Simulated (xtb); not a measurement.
## Geometry relaxation of Si₂H₂F₃ (part 1 of 2)

Si₂H₂F₃, multiplicity 2, SMILES F[SiH][SiH](F)F, computed with GFN2-xTB (xtb 6.7.1).

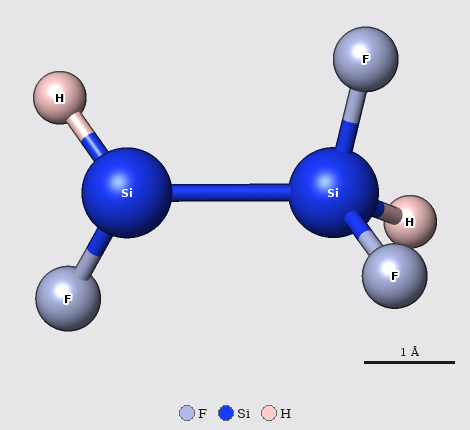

The input geometry (ball-and-stick view, seen at a tilt). Bond lengths as drawn: F–Si 1.57 to 1.65 Å, H–Si 1.37 to 1.47 Å and Si–Si 2.34 Å.

Input (start.xyz):
```
7

F     -2.15329000     0.78747000     0.69773000
Si    -0.72392000     0.33235000     1.16156000
Si     0.48598000    -0.41811000    -0.69642000
F      1.97108000    -0.33431000    -0.12028000
F      0.21048000    -2.03474000    -0.82645000
H     -0.29296000     1.45267000     1.82811000
H      0.55129000    -0.03835000    -2.11138000
```

File xtb.inp:
```
$opt
   engine=lbfgs
$end
```

Machine: 1 thread of Intel Xeon @ 2.50GHz (Skylake/Cascade Lake), 189 GiB of memory available, shared host.

Launch command:
```bash
xtb --opt normal --uhf 1 --gfn 2 --input xtb.inp -- start.xyz > out.txt 2> xtb.err
```

Output:
```
* xtb version 6.7.1
   ID    Z sym.   atoms
    1    9 F      1, 4, 5
    2   14 Si     2, 3
    3    1 H      6, 7

           -------------------------------------------------
          |                Calculation Setup                |
           -------------------------------------------------

          program call               : xtb --opt normal --uhf 1 --gfn 2 --input xtb.inp -- start.xyz
          coordinate file            : start.xyz
          omp threads                :                     1

           -------------------------------------------------
          |                 G F N 2 - x T B                 |
           -------------------------------------------------

      * Hamiltonian:
        H0-scaling (s, p, d)           1.850000    2.230000    2.230000
        zeta-weighting                 0.500000
      * Dispersion:
        s8                             2.700000
        a1                             0.520000
        a2                             5.000000
        s9                             5.000000
      * Repulsion:
        kExp                           1.500000    1.000000
        rExp                           1.000000
      * Coulomb:
        alpha                          2.000000
        third order                    shell-resolved
        anisotropic                    true
        a3                             3.000000
        a5                             4.000000
        cn-shift                       1.200000
        cn-exp                         4.000000
        max-rad                        5.000000

          ...................................................
          :                      SETUP                      :
          :.................................................:
          :  # basis functions                  34          :
          :  # atomic orbitals                  32          :
          :  # shells                           14          :
          :  # electrons                        31          :
          :  max. iterations                   250          :
          :  Hamiltonian                  GFN2-xTB          :
          :  restarted?                      false          :
          :  GBSA solvation                  false          :
          :  PC potential                    false          :
          :  electronic temp.          300.0000000     K    :
          :  accuracy                    1.0000000          :
          :  -> integral cutoff          0.2500000E+02      :
          :  -> integral neglect         0.1000000E-07      :
          :  -> SCF convergence          0.1000000E-05 Eh   :
          :  -> wf. convergence          0.1000000E-03 e    :
          :  Broyden damping             0.4000000          :
          :  net charge                          0          :
          :  unpaired electrons                  1          :
          ...................................................

 iter      E             dE          RMSdq      gap      omega  full diag
   1    -18.8473504 -0.188474E+02  0.891E+00    2.44       0.0  T
   2    -18.8726873 -0.253369E-01  0.566E+00    2.32       1.0  T
   3    -18.8487746  0.239128E-01  0.260E+00    2.66       1.0  T
   4    -18.8794406 -0.306661E-01  0.140E+00    2.48       1.0  T
   5    -18.8816070 -0.216636E-02  0.733E-01    2.54       1.0  T
   6    -18.8816827 -0.757064E-04  0.188E-01    2.53       1.0  T
   7    -18.8817167 -0.339751E-04  0.577E-02    2.54       1.0  T
   8    -18.8817226 -0.596459E-05  0.117E-02    2.54       3.2  T
   9    -18.8817227 -0.121762E-06  0.694E-03    2.54       5.4  T
  10    -18.8817227  0.656800E-07  0.504E-03    2.54       7.5  T
  11    -18.8817228 -0.876847E-07  0.778E-04    2.54      48.6  T
  12    -18.8817228 -0.951271E-09  0.189E-04    2.54     199.6  T

   *** convergence criteria satisfied after 12 iterations ***

         #    Occupation            Energy/Eh            Energy/eV
      -------------------------------------------------------------
         1        2.0000           -0.8852010             -24.0875
       ...           ...                  ...                  ...
        10        2.0000           -0.5177152             -14.0877
        11        2.0000           -0.5091916             -13.8558
        12        2.0000           -0.5005867             -13.6217
        13        2.0000           -0.4943843             -13.4529
        14        2.0000           -0.4748280             -12.9207
        15        2.0000           -0.4078721             -11.0988
        16        1.0000           -0.3176289              -8.6431 (HOMO)
        17                         -0.2244380              -6.1073 (LUMO)
        18                         -0.2033937              -5.5346
        19                         -0.1723583              -4.6901
        20                         -0.1364408              -3.7127
        21                         -0.1203236              -3.2742
       ...                                ...                  ...
        32                          1.0949339              29.7947
      -------------------------------------------------------------
                  HL-Gap            0.0931909 Eh            2.5359 eV
             Fermi-level           -0.3168920 Eh           -8.6231 eV

 SCC (total)                   0 d,  0 h,  0 min,  0.014 sec
 SCC setup                      ...        0 min,  0.000 sec (  1.119%)
 Dispersion                     ...        0 min,  0.000 sec (  0.376%)
 classical contributions        ...        0 min,  0.000 sec (  0.178%)
 integral evaluation            ...        0 min,  0.002 sec ( 15.137%)
 iterations                     ...        0 min,  0.007 sec ( 53.714%)
 molecular gradient             ...        0 min,  0.004 sec ( 27.217%)
 printout                       ...        0 min,  0.000 sec (  2.054%)

         :::::::::::::::::::::::::::::::::::::::::::::::::::::
         ::                     SUMMARY                     ::
         :::::::::::::::::::::::::::::::::::::::::::::::::::::
         :: total energy             -18.809826337463 Eh    ::
         :: gradient norm              0.093898243082 Eh/a0 ::
         :: HOMO-LUMO gap              2.535854774337 eV    ::
         ::.................................................::
         :: SCC energy               -18.881720741198 Eh    ::
         :: -> isotropic ES            0.053957638108 Eh    ::
         :: -> anisotropic ES         -0.003537820995 Eh    ::
         :: -> anisotropic XC         -0.004749348656 Eh    ::
         :: -> dispersion             -0.004102052986 Eh    ::
         :: repulsion energy           0.071894403735 Eh    ::
         :: add. restraining           0.000000000000 Eh    ::
         :: total charge               0.000000000000 e     ::
         :::::::::::::::::::::::::::::::::::::::::::::::::::::

      -----------------------------------------------------------
     |                       L-ANC optimizer                     |
      -----------------------------------------------------------
          low memory version by Sebastian Ehlert

          ...................................................
          :                      SETUP                      :
          :.................................................:
          :   energy convergence        0.5000000E-05 Eh    :
          :   grad. convergence         0.1000000E-02 Eh/a0 :
          :   optimization log               true           :
          :   writing optlog all                1     steps :
          :   Hessian reset                    20     steps :
          :   maximium step len.        1.0000000     a0    :
          :   LBFGS images                     20           :
          ...................................................
 * calculating model hessian...
Using Lindh-Hessian (1995)
 Shifting diagonal of input Hessian by    1.0000000000000000E-002
 Lowest  eigenvalues of input Hessian
    0.000000    0.000000    0.000000    0.000000    0.000000    0.000000
    0.010993    0.012610    0.012999    0.016586    0.018292    0.042807
    0.066976    0.089252    0.120481    0.174977    0.513013    0.734101
 Highest eigenvalues
    0.174977    0.513013    0.734101    1.361657    1.735101    1.773429

........................................................................
.............................. CYCLE    1 ..............................
........................................................................

 iter      E             dE          RMSdq      gap      omega  full diag
   1    -18.8869837 -0.188870E+02  0.113E+00    2.38       0.0  T
   2    -18.8872264 -0.242666E-03  0.764E-01    2.38       1.0  T
   3    -18.8871223  0.104019E-03  0.247E-01    2.35       1.0  T
   4    -18.8872283 -0.105952E-03  0.888E-02    2.37       1.0  T
   5    -18.8872539 -0.256524E-04  0.616E-02    2.36       1.0  T
   6    -18.8872619 -0.798802E-05  0.215E-02    2.36       1.8  T
   7    -18.8872620 -0.305371E-07  0.330E-03    2.36      11.5  T
   8    -18.8872620 -0.492374E-09  0.153E-03    2.36      24.6  T
   9    -18.8872620 -0.954085E-09  0.563E-04    2.36      67.2  T
  10    -18.8872620 -0.381593E-09  0.127E-04    2.36     296.6  T
     SCC iter.                  ...        0 min,  0.005 sec
     gradient                   ...        0 min,  0.004 sec
 * total energy  :   -18.8147832 Eh     change       -0.4956905E-02 Eh
   gradient norm :     0.0480388 Eh/a0  converged?    E=F G=F D=F
   step length   :     0.2648695 a0

........................................................................
.............................. CYCLE    2 ..............................
........................................................................

 iter      E             dE          RMSdq      gap      omega  full diag
   1    -18.8764998 -0.188765E+02  0.671E-01    2.41       0.0  T
   2    -18.8766591 -0.159271E-03  0.606E-01    2.39       1.0  T
   3    -18.8767308 -0.717054E-04  0.374E-01    2.41       1.0  T
   4    -18.8766361  0.946848E-04  0.189E-01    2.40       1.0  T
   5    -18.8767661 -0.130013E-03  0.474E-02    2.41       1.0  T
   6    -18.8767667 -0.588879E-06  0.132E-02    2.41       2.9  T
   7    -18.8767668 -0.356916E-07  0.194E-03    2.41      19.5  T
   8    -18.8767668 -0.290377E-08  0.741E-04    2.41      51.0  T
   9    -18.8767668 -0.138037E-09  0.293E-04    2.41     129.1  T
     SCC iter.                  ...        0 min,  0.005 sec
     gradient                   ...        0 min,  0.004 sec
 * total energy  :   -18.8170556 Eh     change       -0.2272366E-02 Eh
   gradient norm :     0.0228859 Eh/a0  converged?    E=F G=F D=F
   step length   :     0.2645597 a0

........................................................................
.............................. CYCLE    3 ..............................
........................................................................

 iter      E             dE          RMSdq      gap      omega  full diag
   1    -18.8792583 -0.188793E+02  0.492E-01    2.47       0.0  T
   2    -18.8792865 -0.281705E-04  0.352E-01    2.48       1.0  T
   3    -18.8792531  0.334036E-04  0.127E-01    2.47       1.0  T
   4    -18.8792815 -0.284270E-04  0.508E-02    2.48       1.0  T
   5    -18.8792941 -0.125822E-04  0.201E-02    2.48       1.9  T
   6    -18.8792950 -0.865050E-06  0.617E-03    2.48       6.1  T
   7    -18.8792950 -0.408894E-08  0.971E-04    2.48      38.9  T
   8    -18.8792950 -0.195097E-09  0.362E-04    2.48     104.3  T
     SCC iter.                  ...        0 min,  0.004 sec
     gradient                   ...        0 min,  0.004 sec
 * total energy  :   -18.8176445 Eh     change       -0.5888575E-03 Eh
   gradient norm :     0.0135888 Eh/a0  converged?    E=F G=F D=F
   step length   :     0.1246530 a0

........................................................................
.............................. CYCLE    4 ..............................
........................................................................

 iter      E             dE          RMSdq      gap      omega  full diag
   1    -18.8811334 -0.188811E+02  0.320E-01    2.42       0.0  T
   2    -18.8811520 -0.185981E-04  0.187E-01    2.42       1.0  T
   3    -18.8811467  0.538843E-05  0.945E-02    2.42       1.0  T
   4    -18.8811398  0.685866E-05  0.608E-02    2.41       1.0  T
   5    -18.8811572 -0.174114E-04  0.131E-02    2.41       2.9  T
   6    -18.8811573 -0.613601E-07  0.561E-03    2.41       6.7  T
   7    -18.8811573 -0.318535E-08  0.105E-03    2.41      35.9  T
   8    -18.8811573 -0.199798E-09  0.341E-04    2.41     110.8  T
   9    -18.8811573 -0.412825E-10  0.127E-04    2.41     298.5  T
     SCC iter.                  ...        0 min,  0.004 sec
     gradient                   ...        0 min,  0.004 sec
 * total energy  :   -18.8178245 Eh     change       -0.1800103E-03 Eh
   gradient norm :     0.0062322 Eh/a0  converged?    E=F G=F D=F
   step length   :     0.1002016 a0

........................................................................
.............................. CYCLE    5 ..............................
........................................................................

 iter      E             dE          RMSdq      gap      omega  full diag
   1    -18.8805735 -0.188806E+02  0.119E-01    2.44       0.0  T
   2    -18.8805745 -0.927474E-06  0.813E-02    2.44       1.0  T
   3    -18.8805711  0.339111E-05  0.323E-02    2.44       1.2  T
   4    -18.8805744 -0.332772E-05  0.151E-02    2.44       2.5  T
   5    -18.8805751 -0.681456E-06  0.384E-03    2.44       9.8  T
   6    -18.8805751 -0.175692E-07  0.575E-04    2.44      65.7  T
   7    -18.8805751 -0.672564E-10  0.214E-04    2.44     176.8  T
     SCC iter.                  ...        0 min,  0.003 sec
     gradient                   ...        0 min,  0.004 sec
 * total energy  :   -18.8178803 Eh     change       -0.5584580E-04 Eh
   gradient norm :     0.0026367 Eh/a0  converged?    E=F G=F D=F
   step length   :     0.0306844 a0

........................................................................
.............................. CYCLE    6 ..............................
........................................................................

 iter      E             dE          RMSdq      gap      omega  full diag
   1    -18.8803461 -0.188803E+02  0.479E-02    2.44       0.0  T
   2    -18.8803467 -0.624062E-06  0.288E-02    2.44       1.3  T
   3    -18.8803466  0.858020E-07  0.174E-02    2.44       2.2  T
   4    -18.8803466  0.604021E-07  0.130E-02    2.44       2.9  T
   5    -18.8803470 -0.444426E-06  0.118E-03    2.44      31.9  T
   6    -18.8803470 -0.208502E-09  0.260E-04    2.44     145.6  T
   7    -18.8803470  0.301803E-10  0.181E-04    2.44     208.5  T
     SCC iter.                  ...        0 min,  0.003 sec
     gradient                   ...        0 min,  0.004 sec
 * total energy  :   -18.8178907 Eh     change       -0.1038299E-04 Eh
   gradient norm :     0.0010370 Eh/a0  converged?    E=F G=F D=F
   step length   :     0.0160681 a0

........................................................................
.............................. CYCLE    7 ..............................
........................................................................
```

Cost: the xtb run behind this (7 atoms in its input) needed 0.17 s of wall time on one thread of Intel Xeon at 2.5 GHz (Skylake/Cascade Lake). The machine was shared, so the time is rough.
